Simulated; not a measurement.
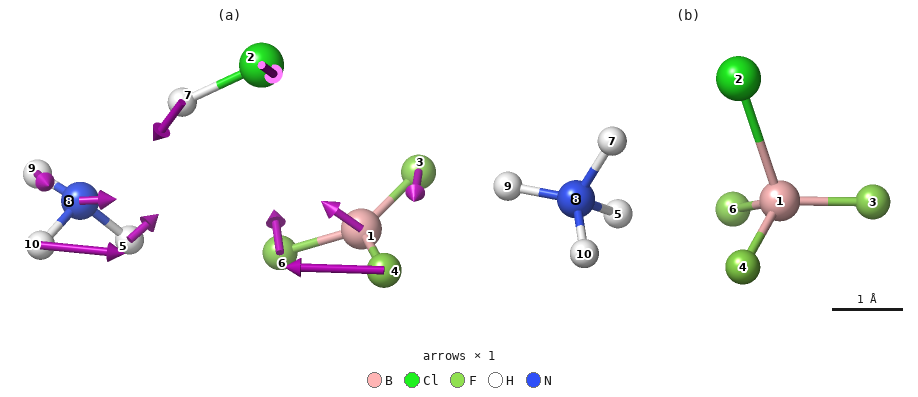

The structure of BNH4ClF3 before (left) and after (right) a relaxation, at one scale. The purple arrows give the displacements, at their true length.

A ball-and-stick model, seen at a tilt.

The run was meant to prepare an end point of a later path (reaction) calculation, from a guessed geometry; whether the relaxed structure still is that end point isn't judged here.

Method: RKS B3LYP/def2-SVP.

The input:
```yaml
crystal:
  periodic: [false, false, false]
  atoms:
    - { symbol: B, position_ang: [-0.175845, -2.114166, 0.230133] }
    - { symbol: Cl, position_ang: [2.294543, -0.177739, 0.574445] }
    - { symbol: F, position_ang: [0.495674, -2.93341, -0.538695] }
    - { symbol: F, position_ang: [-0.263793, -2.303206, 1.522865] }
    - { symbol: H, position_ang: [-1.029196, 1.055966, -0.481895] }
    - { symbol: F, position_ang: [-0.90717, -1.11791, -0.343608] }
    - { symbol: H, position_ang: [1.470816, 0.807422, 0.275545] }
    - { symbol: "N", position_ang: [-0.464404, 1.895079, -0.3478] }
    - { symbol: H, position_ang: [-0.473761, 2.410356, -1.228971] }
    - { symbol: H, position_ang: [-0.946864, 2.477608, 0.337883] }
basis:
  gaussian: { orbitals: def2-SVP }
hamiltonian:
  xc: b3lyp
relax:
  f_tol: 0.03
  max_steps: 50
```

Run as
```bash
dft run input.yaml --threads 2 --pin off --max-ram 3072MiB --backend cpu --events-out ev --progress --plain --runs-dir out
```

### Summarise the run.

After 30 accepted moves (34 points after the start) the energy has fallen by 0.538 eV. The largest force component goes from 1.1 to 0.0082 eV/Å. The line search rejected the trial steps at points 3, 13, 20, 32 of the run, counted from 0. The forces were under the threshold at step 19 (counted from 0), but the run went on from there. The atom that moves furthest after the best rigid fit is F4 (1.44 Å). Largest moves by element: F 1.44 Å, H 1.25 Å, Cl 0.73 Å, B 0.73 Å, N 0.56 Å. Near-neighbour distances that change, for instance: H7–N8 2.306 → 1.068 Å, B1–Cl2 3.158 → 1.991 Å, Cl2–H7 1.318 → 2.039 Å, B1–F4 1.309 → 1.389 Å. New bonds form: B1–Cl2 (3.16 → 1.99 Å), H7–N8 (2.31 → 1.07 Å). Bonds break: Cl2–H7 (1.32 → 2.04 Å). Bond angles that change, for instance: F4–B1–F6 119.0° → 107.8°, H5–N8–H9 107.3° → 114.3°, H9–N8–H10 106.7° → 113.1°. Cost: 90 s on 2 threads of Intel(R) Xeon(R) Platinum 8488C (Sapphire Rapids), with other jobs on the host, peak memory 0.26 GiB.
